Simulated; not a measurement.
# Si2Cl: a trial structure relaxed

Aim: relax Si2Cl from this start, anti-beta-cristobalite type (Fd-3m, No. 227), and see where it ends.

Method: DFT PBE, scalar-relativistic, plane waves, PAW.

### 1 The starting structure

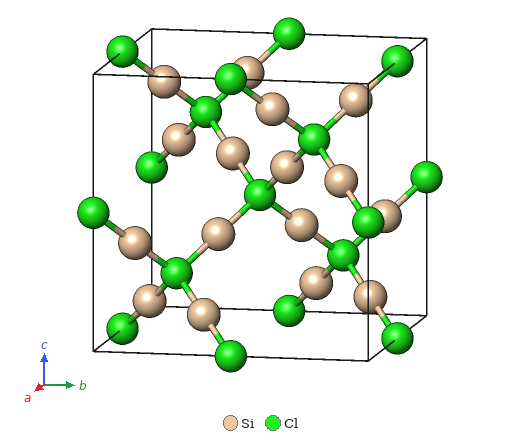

The starting structure, seen slightly off an axis (silicon light orange, chlorine green). The cell drawn here is the conventional one.

Coordinates:

```
Si Cl
1.0
     0.00000    4.21743    4.21743
     4.21743    0.00000    4.21743
     4.21743    4.21743    0.00000
Si Cl
4 2
Direct
  0.62500 0.62500 0.62500
  0.12500 0.62500 0.62500
  0.62500 0.62500 0.12500
  0.62500 0.12500 0.62500
  0.50000 0.50000 0.50000
  0.75000 0.75000 0.75000
```

### 2 A first look at the start

Contents of input.yaml:

```yaml
crystal:
  lattice:
    - [0.0, 4.2174282497, 4.2174282497]
    - [4.2174282497, 0.0, 4.2174282497]
    - [4.2174282497, 4.2174282497, 0.0]
  atoms:
    - { symbol: Si, position: [0.625, 0.625, 0.625] }
    - { symbol: Si, position: [0.125, 0.625, 0.625] }
    - { symbol: Si, position: [0.625, 0.625, 0.125] }
    - { symbol: Si, position: [0.625, 0.125, 0.625] }
    - { symbol: Cl, position: [0.5, 0.5, 0.5] }
    - { symbol: Cl, position: [0.75, 0.75, 0.75] }
basis:
  ecutwfc: 420
kpoints:
  mp_grid: { grid: [4, 4, 4] }
hamiltonian:
  xc: pbe
scf:
  occupations: { method: gaussian, width: 0.1 }
  lower_state_search: "off"
output:
  forces: true
  stress: true
  eigenvalues: true
```

Run with:

```
$ dft run input.yaml --threads 1 --pin off --max-ram 2560MiB --backend cpu --events-out ev --progress --plain --runs-dir out
```

Output, cut to the lines that bear on the results:

```text
[...]
SCF converged after 7 iterations
Free energy (F): -4672.677503 eV
[...]
E sigma→0 (E₀):  -4672.663757 eV
Entropy (-TS):   -0.027493 eV (-4.582 meV/atom)
Fermi energy:    3.767370 eV
[...]
--- Forces (eV/Å), atoms counted from 1 ---
  atom   1  Si    -0.00000000     0.00000000     0.00000000
  atom   2  Si    -0.00000000     0.00000000    -0.00000000
  atom   3  Si    -0.00000000     0.00000000    -0.00000000
  atom   4  Si    -0.00000000     0.00000000     0.00000000
  atom   5  Cl    -0.00000000    -0.00000000     0.00000000
  atom   6  Cl     0.00000000    -0.00000000    -0.00000000
[...]
--- Stress (GPa, compression-positive) ---
       52.811619      -0.000000       0.000000
        0.000000      52.811619      -0.000000
       -0.000000       0.000000      52.811619
  P = ⅓ Tr σ = 52.8116 GPa (528.116 kbar)
--- Band table (eV; the first three rows and the last of 8) ---
  k-point 0: bands = ["-19.1041", "-18.3950", "-8.7213", "-8.7213", "-8.7213", "-7.3466", "-7.3466", "-7.3466", "-0.0111", "1.7867", "1.7867", "3.5264", "3.5264", "3.5264", "3.5357", "3.5357", "3.5357", "7.3411", "7.3411", "8.4162", "8.4162"]
[...]
```

Wall time 1.9 s (1 thread of Arm Neoverse V2, shared host); peak memory 0.35 GiB.

Read-out: pressure 52.8 GPa, largest force 0.00 eV/Å, gap on this mesh none (metal). Stress or forces are large, so a loose relaxation on a coarse mesh comes first.

### 3 A loose first relaxation

Changes to input.yaml since step 2:

```diff
@@ -25 +25,6 @@
   eigenvalues: true
+relax:
+  adjacent_minimum: "off"
+  f_tol: 0.04
+  max_steps: 70
+  cell: { stress_tol: 0.4 }
```

Run with:

```
$ dft run input.yaml --threads 1 --pin off --max-ram 2560MiB --backend cpu --events-out ev --progress --plain --runs-dir out
```

Output:

```text
Warning: RAYON_NUM_THREADS=1 ignored (pool sized by the plan → 1); use --threads N
Engine: dft, aarch64-unknown-linux-gnu
Pseudopotentials: kind: paw
Pseudopotential: Si, paw, valence charge 4, recommended cutoff 420 eV (normal), Si.paw
Pseudopotential: Cl, paw, valence charge 7, recommended cutoff 420 eV (normal), Cl.paw
Functional definition: PBE
  parameter kappa = 0.804
  parameter beta = 0.06672455060314922
  exchange = pbe_x(kappa = kappa, mu = beta*pi^2/3)
  correlation = pbe_c(beta = beta)
Crystal: 6 atoms, lattice volume = 150.028 Å³
Basis set: ecut = 420 eV, 2891 PW (Γ), exchange–correlation on 80×80×80 points (8 copies of the dense FFT grid, shifted against one another)
Bands: 21, of which v1, the nominal top of the filled ones, is band 15 counted from 1 (14 counted from 0)
Symmetry: 48 space group operations
Space group: Fd-3m (ITA 227), of the structure as read, at distance tolerance 5.3e-5 Å
k-points: 8 of 64
Non-local potential: Si, projectors of the file, l = 0: 2, l = 1: 2, l = 2: 2
Non-local potential: Cl, projectors of the file, l = 0: 2, l = 1: 2, l = 2: 2
PAW form: soft (Blöchl's): semilocal exchange-correlation on the pseudo side does not see the compensation charge
PAW one-centre angular grid: Si, 110 points (default); XC on 64 Gauss nodes
PAW one-centre angular grid: Cl, 110 points (default); XC on 64 Gauss nodes
Initial density: superposition of atomic densities (neutral atoms: chi_scale 0, normalization atom), corrected by the library's trained network
Initial wavefunctions: pseudopotential atomic-orbital guess
Functional: x = pbe(κ = 0.804, μ = 0.2195149727645171), c = pbe(β = 0.06672455060314922)
SCF iter   1: F=—  HF=-4672.694187 eV  |F-HF|=—  |Δ(HF+E_count)|=         —  Δρ=1.09e-2  dr2=9.95e-2  ethr=1.77e-3  ⟨swp⟩=10.5  Hψ=1324  notcnv=0
preconditioner: auto → LDOS  [insulator: Δε(μ)=0.234 eV  Ē_g=8.049 eV  σ=0.100 eV  W_gap=0.53  n_scr=14 (ndim 8)  ℏωp=15.5 eV  f_vac=0.101  D(μ)=5.49/eV (n_scr^D=50)  ε∞_Penn≈4.7  β→1.0]
SCF iter   2: F=—  HF=-4672.677679 eV  |F-HF|=—  |Δ(HF+E_count)|=   1.65e-2  Δρ=2.04e-3  dr2=8.48e-3  ethr=3.32e-4  ⟨swp⟩=3.0  Hψ=390  notcnv=0  defer=6
SCF iter   3: F=—  HF=-4672.677298 eV  |F-HF|=—  |Δ(HF+E_count)|=   3.81e-4  Δρ=5.59e-4  dr2=8.27e-4  ethr=2.83e-5  ⟨swp⟩=2.1  Hψ=233  notcnv=0  defer=6
SCF iter   4: F=—  HF=-4672.677455 eV  |F-HF|=—  |Δ(HF+E_count)|=   1.57e-4  Δρ=2.94e-4  dr2=1.97e-4  ethr=2.76e-6  ⟨swp⟩=2.2  Hψ=258  notcnv=0  defer=6
SCF iter   5: F=—  HF=-4672.677454 eV  |F-HF|=—  |Δ(HF+E_count)|=   1.28e-6  Δρ=7.67e-5  dr2=1.15e-5  ethr=6.56e-7  ⟨swp⟩=2.1  Hψ=219  notcnv=0  defer=6
SCF iter   6: F=—  HF=-4672.677503 eV  |F-HF|=—  |Δ(HF+E_count)|=   4.93e-5  Δρ=1.58e-5  dr2=4.54e-7  ethr=3.84e-8  ⟨swp⟩=2.8  Hψ=300  notcnv=0  defer=6
SCF iter   7: F=-4672.677503 eV  HF=-4672.677503 eV  |F-HF|=2.53e-9  |Δ(HF+E_count)|=   9.29e-8  Δρ=2.13e-6  dr2=2.17e-9  ethr=3.33e-10  ⟨swp⟩=10.6  Hψ=940  notcnv=0
SCF 1 converged in 7 iterations: F = -4672.677503 eV  dr2 = 2.17e-9
relax step   1: F+E_penalty+E_count = -4672.67750332 eV  Δ(F+E_penalty+E_count) = +0.000e0 eV  max|allowed force component| = 1.927e-18 eV/Å  Δτ_max = 0.0000 Å  P = +52.812 GPa  Ω = 150.028 Å³  (7 SCF iters, dr2 threshold 1.00e-7 eV, accepted)
Crystal: 6 atoms, lattice volume = 173.057 Å³
Basis set: ecut = 420 eV, 3383 PW (Γ), exchange–correlation on 80×80×80 points (8 copies of the dense FFT grid, shifted against one another)
Initial density: handed on by an earlier stage of this run
Initial wavefunctions: those handed on with the density
iter 1 solved again at ethr=5.31e-4 eV; its pass at ethr=3.10e-3 eV (dr2=1.59e-1 eV) is discarded
SCF iter   1: F=—  HF=-4678.903179 eV  |F-HF|=—  |Δ(HF+E_count)|=         —  Δρ=1.09e-2  dr2=1.53e-1  ethr=5.31e-4  ⟨swp⟩=1.4  Hψ=1180  notcnv=0
preconditioner: auto → LDOS  [insulator: Δε(μ)=0.251 eV  Ē_g=7.577 eV  σ=0.100 eV  W_gap=0.56  n_scr=26 (ndim 8)  ℏωp=14.4 eV  f_vac=0.164  D(μ)=6.29/eV (n_scr^D=58)  ε∞_Penn≈4.6  β→1.0]
SCF iter   2: F=—  HF=-4678.858432 eV  |F-HF|=—  |Δ(HF+E_count)|=   4.47e-2  Δρ=2.61e-3  dr2=1.50e-2  ethr=5.09e-4  ⟨swp⟩=2.9  Hψ=310  notcnv=0
SCF iter   3: F=—  HF=-4678.856627 eV  |F-HF|=—  |Δ(HF+E_count)|=   1.81e-3  Δρ=9.40e-4  dr2=2.54e-3  ethr=5.01e-5  ⟨swp⟩=3.0  Hψ=311  notcnv=0
SCF iter   4: F=—  HF=-4678.856246 eV  |F-HF|=—  |Δ(HF+E_count)|=   3.81e-4  Δρ=1.82e-4  dr2=7.60e-5  ethr=8.47e-6  ⟨swp⟩=3.0  Hψ=282  notcnv=0
SCF iter   5: F=—  HF=-4678.856216 eV  |F-HF|=—  |Δ(HF+E_count)|=   2.99e-5  Δρ=2.96e-5  dr2=1.45e-6  ethr=2.53e-7  ⟨swp⟩=2.0  Hψ=291  notcnv=0
SCF iter   6: F=-4678.856218 eV  HF=-4678.856218 eV  |F-HF|=4.63e-9  |Δ(HF+E_count)|=   1.31e-6  Δρ=5.34e-6  dr2=8.51e-8  ethr=2.00e-9  ⟨swp⟩=8.0  Hψ=864  notcnv=0
SCF 2 converged in 6 iterations: F = -4678.856218 eV  dr2 = 8.51e-8
relax step   2: F+E_penalty+E_count = -4678.85621751 eV  Δ(F+E_penalty+E_count) = -6.179e0 eV  max|allowed force component| = 2.544e-17 eV/Å  Δτ_max = 0.0000 Å  P = +35.022 GPa  Ω = 173.057 Å³  energy of the carried Pulay correction = -2.085e-3 eV  (6 SCF iters, dr2 threshold 6.00e-7 eV, accepted)
Crystal: 6 atoms, lattice volume = 198.329 Å³
Basis set: ecut = 420 eV, 3839 PW (Γ), exchange–correlation on 80×80×80 points (8 copies of the dense FFT grid, shifted against one another)
iter 1 solved again at ethr=1.57e-4 eV; its pass at ethr=3.10e-3 eV (dr2=4.70e-2 eV) is discarded
SCF iter   1: F=—  HF=-4683.395777 eV  |F-HF|=—  |Δ(HF+E_count)|=         —  Δρ=6.07e-3  dr2=4.83e-2  ethr=1.57e-4  ⟨swp⟩=1.6  Hψ=1220  notcnv=0
preconditioner: auto → LDOS  [metal: Δε(μ)=0.098 eV  Ē_g=7.256 eV  σ=0.100 eV  W_gap=0.47  n_scr=26 (ndim 8)  ℏωp=13.4 eV  f_vac=0.195  D(μ)=5.17/eV (n_scr^D=26)  β→1.0]
SCF iter   2: F=—  HF=-4683.381530 eV  |F-HF|=—  |Δ(HF+E_count)|=   1.42e-2  Δρ=1.35e-3  dr2=4.12e-3  ethr=1.57e-4  ⟨swp⟩=2.5  Hψ=297  notcnv=0
SCF iter   3: F=—  HF=-4683.381104 eV  |F-HF|=—  |Δ(HF+E_count)|=   4.26e-4  Δρ=3.49e-4  dr2=3.91e-4  ethr=1.37e-5  ⟨swp⟩=2.9  Hψ=326  notcnv=0
SCF iter   4: F=—  HF=-4683.381040 eV  |F-HF|=—  |Δ(HF+E_count)|=   6.37e-5  Δρ=1.26e-4  dr2=7.19e-5  ethr=1.30e-6  ⟨swp⟩=2.6  Hψ=261  notcnv=0
SCF iter   5: F=—  HF=-4683.381032 eV  |F-HF|=—  |Δ(HF+E_count)|=   8.43e-6  Δρ=2.02e-5  dr2=1.93e-6  ethr=2.40e-7  ⟨swp⟩=2.6  Hψ=277  notcnv=0
SCF iter   6: F=-4683.381032 eV  HF=-4683.381032 eV  |F-HF|=1.12e-9  |Δ(HF+E_count)|=   1.47e-7  Δρ=3.61e-6  dr2=5.31e-8  ethr=2.00e-9  ⟨swp⟩=7.4  Hψ=881  notcnv=0
SCF 3 converged in 6 iterations: F = -4683.381032 eV  dr2 = 5.31e-8
relax step   3: F+E_penalty+E_count = -4683.38103195 eV  Δ(F+E_penalty+E_count) = -4.525e0 eV  max|allowed force component| = 7.710e-17 eV/Å  Δτ_max = 0.0000 Å  P = +23.200 GPa  Ω = 198.329 Å³  energy of the carried Pulay correction = -4.059e-3 eV  (6 SCF iters, dr2 threshold 6.00e-7 eV, accepted)
[... from here on, the SCF cycles and remarks between the steps are left out ...]
relax step   4: F+E_penalty+E_count = -4686.67350950 eV  Δ(F+E_penalty+E_count) = -3.292e0 eV  max|allowed force component| = 5.860e-17 eV/Å  Δτ_max = 0.0000 Å  P = +14.630 GPa  Ω = 226.689 Å³  energy of the carried Pulay correction = -5.966e-3 eV  (6 SCF iters, dr2 threshold 6.00e-7 eV, accepted)
relax step   5: F+E_penalty+E_count = -4688.86846668 eV  Δ(F+E_penalty+E_count) = -2.195e0 eV  max|allowed force component| = 5.089e-17 eV/Å  Δτ_max = 0.0000 Å  P = +8.572 GPa  Ω = 257.632 Å³  energy of the carried Pulay correction = -7.753e-3 eV  (6 SCF iters, dr2 threshold 6.00e-7 eV, accepted)
relax step   6: F+E_penalty+E_count = -4690.19517221 eV  Δ(F+E_penalty+E_count) = -1.327e0 eV  max|allowed force component| = 5.782e-17 eV/Å  Δτ_max = 0.0000 Å  P = +4.404 GPa  Ω = 291.269 Å³  energy of the carried Pulay correction = -9.425e-3 eV  (5 SCF iters, dr2 threshold 6.00e-7 eV, accepted)
relax step   7: F+E_penalty+E_count = -4690.84836257 eV  Δ(F+E_penalty+E_count) = -6.532e-1 eV  max|allowed force component| = 2.236e-17 eV/Å  Δτ_max = 0.0000 Å  P = +1.574 GPa  Ω = 327.714 Å³  energy of the carried Pulay correction = -1.099e-2 eV  (6 SCF iters, dr2 threshold 6.00e-7 eV, accepted)
relax step   8: F+E_penalty+E_count = -4690.98977713 eV  Δ(F+E_penalty+E_count) = -1.414e-1 eV  max|allowed force component| = 5.011e-17 eV/Å  Δτ_max = 0.0000 Å  P = +0.059 GPa  Ω = 357.321 Å³  energy of the carried Pulay correction = -1.210e-2 eV  (5 SCF iters, dr2 threshold 6.00e-7 eV, accepted)
relax step   9: F+E_penalty+E_count = -4691.40900538 eV  Δ(F+E_penalty+E_count) = -4.192e-1 eV  max|allowed force component| = 5.705e-17 eV/Å  Δτ_max = 0.0000 Å  P = +0.789 GPa  Ω = 357.321 Å³  stress off target by 7.89e-1 GPa  SCF on the basis re-selected at this cell (its energy is not comparable with the rows above)  (7 SCF iters)
relax step  10: F+E_penalty+E_count = -4691.46365903 eV  Δ(F+E_penalty+E_count) = -5.465e-2 eV  max|allowed force component| = 3.161e-17 eV/Å  Δτ_max = 0.0000 Å  P = +0.123 GPa  Ω = 377.412 Å³  energy of the carried Pulay correction = -6.322e-4 eV  (5 SCF iters, dr2 threshold 6.00e-7 eV, accepted)
Basis set: ecut = 420 eV, 7391 PW (Γ), exchange–correlation on 120×120×120 points (8 copies of the dense FFT grid, shifted against one another)
iter 1 solved again at ethr=7.06e-8 eV; its pass at ethr=3.10e-3 eV (dr2=2.12e-5 eV) is discarded
SCF iter   1: F=—  HF=-4691.464230 eV  |F-HF|=—  |Δ(HF+E_count)|=         —  Δρ=1.89e-5  dr2=2.08e-7  ethr=7.06e-8  ⟨swp⟩=3.9  Hψ=1486  notcnv=0
preconditioner: auto → LDOS  [metal: Δε(μ)=0.072 eV  Ē_g=5.556 eV  σ=0.100 eV  W_gap=0.36  n_scr=26 (ndim 8)  ℏωp=9.7 eV  f_vac=0.324  D(μ)=9.10/eV (n_scr^D=58)  β→1.0]
SCF iter   2: F=—  HF=-4691.464322 eV  |F-HF|=—  |Δ(HF+E_count)|=   9.29e-5  Δρ=1.61e-6  dr2=1.96e-8  ethr=6.93e-10  ⟨swp⟩=2.9  Hψ=314  notcnv=0
SCF iter   3: F=-4691.464322 eV  HF=-4691.464322 eV  |F-HF|=2.80e-10  |Δ(HF+E_count)|=   4.54e-8  Δρ=4.63e-7  dr2=3.06e-9  ethr=1.28e-11  ⟨swp⟩=7.9  Hψ=811  notcnv=0
SCF 11 converged in 3 iterations: F = -4691.464322 eV  dr2 = 3.06e-9
relax step  11: F+E_penalty+E_count = -4691.46432248 eV  Δ(F+E_penalty+E_count) = -6.635e-4 eV  max|allowed force component| = 3.932e-17 eV/Å  Δτ_max = 0.0000 Å  P = +0.123 GPa  Ω = 377.412 Å³  stress off target by 1.23e-1 GPa  SCF on the basis re-selected at this cell (its energy is not comparable with the rows above)  (3 SCF iters)
basis re-selected at this cell: Δ(F+E_penalty+E_count) = -6.635e-4 eV, ΔP = +0.000 GPa vs the last step (what re-selecting the basis moved, of the pressure what is left beyond the Pulay correction that the steps carried, after the strain that the cell walked since its last selection, with what the two solves' SCF thresholds leave and, on support functions, any second-order correction that the steps lacked; it is no measure of the basis error at this ecutwfc). The dense FFT grid was sized anew with the basis: this SCF ran on 60×60×60 points, the steps before it on 54×54×54, so part of this shift can come from that change (see relax.cell in the input reference). This SCF's stress stands 1.23e-1 GPa from its target on what of the cell is left free (relax.cell.stress_tol is 4.00e-1 GPa) and its largest allowed force component is 3.93e-17 eV/Å (relax.f_tol is 4.00e-2 eV/Å): within both
SCF converged after 3 iterations
Free energy (F): -4691.464322 eV
Harris-Foulkes:  -4691.464322 eV  (|F-HF|=2.80e-10)
Internal energy: -4691.418829 eV  (E = F + TS)
E sigma→0 (E₀):  -4691.441576 eV
Entropy (-TS):   -0.045493 eV (-7.582 meV/atom)
Fermi energy:    -0.838250 eV
--- Per-component energies (eV) ---
  E_band       = -216.579980
  E_kinetic    = 461.024424
  E_local      = -1701.558251  (includes V_loc(G=0)·N_el)
  E_nonlocal   = 163.674085
  E_hartree    = 635.613244
  E_xc         = -422.450026
  E_vxc        = -413.051463  (∫ρ·V_xc dr)
  E_paw        = -3363.760818  (= ΣΔE_a)
  E_vpaw       = 2.106453  (= ΣTr[D̂ρ^β])
  E_aug_tail   = 0.000217  (compensation charges beyond the density's cutoff)
  E_ewald      = -463.961704
  E_smearing   = -0.045493  (= −TS)
  E_closure    = 0.000000  (closes the sum)
  Σ components = -4691.464322   (vs F -4691.464322, Δ=0.00e0)
--- Forces (eV/Å), atoms counted from 1 ---
  atom   1  Si    -0.00000000     0.00000000     0.00000000
  atom   2  Si    -0.00000000    -0.00000000    -0.00000000
  atom   3  Si    -0.00000000    -0.00000000    -0.00000000
  atom   4  Si     0.00000000     0.00000000    -0.00000000
  atom   5  Cl    -0.00000000    -0.00000000    -0.00000000
  atom   6  Cl     0.00000000     0.00000000     0.00000000
  max |Σ_I F_I| component: 1.39e-17 eV/Å
--- Stress (GPa, compression-positive) ---
        0.123328       0.000000       0.000000
        0.000000       0.123328       0.000000
        0.000000       0.000000       0.123328
  P = ⅓ Tr σ = 0.1233 GPa (1.233 kbar)
--- Band table (eV; the first three rows and the last of 8) ---
  k-point 0: bands = ["-18.4611", "-18.3523", "-9.1339", "-9.1339", "-9.1339", "-7.4429", "-7.4429", "-7.4429", "-6.8125", "-3.7726", "-3.7726", "-3.7726", "-1.3686", "-1.3686", "-0.8431", "-0.8431", "-0.8431", "0.4990", "0.4990", "0.4990", "0.8117"]
  k-point 1: bands = ["-18.4500", "-18.3640", "-9.1408", "-9.1408", "-9.0473", "-7.8761", "-7.4251", "-7.4251", "-6.2526", "-4.1036", "-3.8027", "-3.8027", "-1.2945", "-1.2945", "-0.8726", "-0.7702", "-0.7702", "0.2106", "0.2106", "0.5023", "1.0657"]
  k-point 2: bands = ["-18.4344", "-18.3800", "-9.1476", "-9.1476", "-8.9240", "-8.1831", "-7.4072", "-7.4072", "-5.7377", "-4.5392", "-3.8321", "-3.8321", "-1.2355", "-1.2355", "-0.9151", "-0.5592", "-0.5592", "-0.1840", "-0.1840", "0.5056", "1.5038"]
  k-point 7: bands = ["-18.4074", "-18.4074", "-9.1619", "-9.1619", "-8.6042", "-8.6042", "-7.3720", "-7.3720", "-5.1000", "-5.1000", "-3.8926", "-3.8926", "-1.0947", "-1.0947", "-0.8799", "-0.8799", "-0.2921", "-0.2921", "-0.0219", "-0.0219", "1.9584"]
--- Relaxed structure (9 steps of the walk, 9 accepted, 2 SCFs on fresh bases) ---
  F+E_penalty+E_count = -4691.46432248 eV   max|allowed force component| = 3.932e-17 eV/Å   (the final SCF, on the basis selected at the relaxed cell)
  cell:  # Å, volume = 377.4116 Å³
    - [-2.241964221910302e-33, 5.735814291021789, 5.735814291021789]
    - [5.735814291021789, -3.872482217564406e-33, 5.735814291021789]
    - [5.735814291021789, 5.735814291021789, 6.114446439474707e-34]
  atoms:
    - { symbol: Si, position: [0.6250000000000001, 0.6250000000000001, 0.6250000000000001] }
    - { symbol: Si, position: [0.125, 0.6250000000000001, 0.6250000000000002] }
    - { symbol: Si, position: [0.6250000000000001, 0.6250000000000001, 0.125] }
    - { symbol: Si, position: [0.6250000000000001, 0.125, 0.6250000000000002] }
    - { symbol: Cl, position: [0.5, 0.5, 0.5] }
    - { symbol: Cl, position: [0.7500000000000002, 0.7500000000000002, 0.7500000000000002] }
```

It took 26 s on 1 thread of Arm Neoverse V2, shared host; peak memory 0.53 GiB.

The steps of the relaxation:

```
step  E - E(step 1) (eV/cell)  largest force component (eV/Å)  pressure (GPa)  volume (Å³)
   1                   0.0000                          0.0000           52.81       150.03
   2                  -6.1787                          0.0000           35.02       173.06
   3                 -10.7035                          0.0000           23.20       198.33
   4                 -13.9960                          0.0000           14.63       226.69
   5                 -16.1910                          0.0000            8.57       257.63
   6                 -17.5177                          0.0000            4.40       291.27
   7                 -18.1709                          0.0000            1.57       327.71
   8                 -18.3123                          0.0000            0.06       357.32
   9                 -18.7315                          0.0000            0.79       357.32
  10                 -18.7862                          0.0000            0.12       377.41
  11                 -18.7868                          0.0000            0.12       377.41
```

Step 1 is the start. Steps 9, 11 each repeat the geometry before them on a plane-wave basis chosen anew, so the energy can jump there without any move.

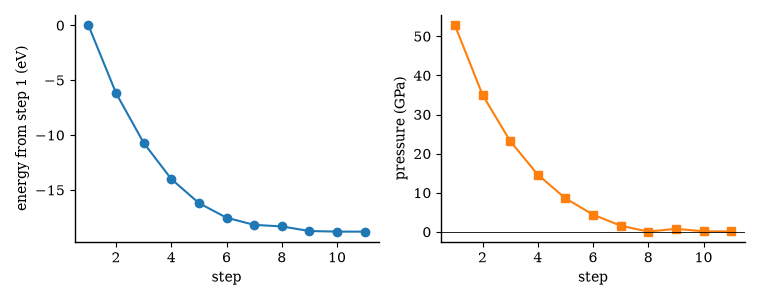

Energy and pressure along the relaxation.

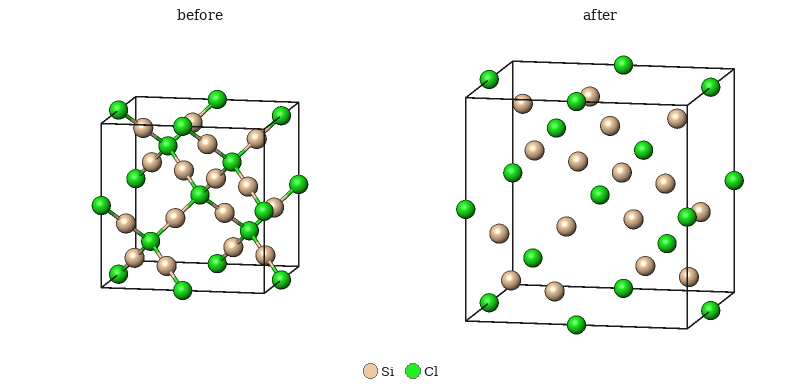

Before and after, at one scale.

Lengths and angles in the start's conventional setting:

|  | before | after | change |
| --- | --- | --- | --- |
| a (Å) | 8.435 | 11.472 | +36.0 % |
| b (Å) | 8.435 | 11.472 | +36.0 % |
| c (Å) | 8.435 | 11.472 | +36.0 % |
| volume (Å³/atom) | 25.00 | 62.90 | +151.6 % |
| shortest distance (Å) | 1.826 | 2.484 | +36.0 % |
| space group (0.01 Å) | Fd-3m | Fd-3m | same |

Forces and stress were held to the start's 48 operations: a distortion of lower symmetry was not tested.

[end of part 1 of 2]
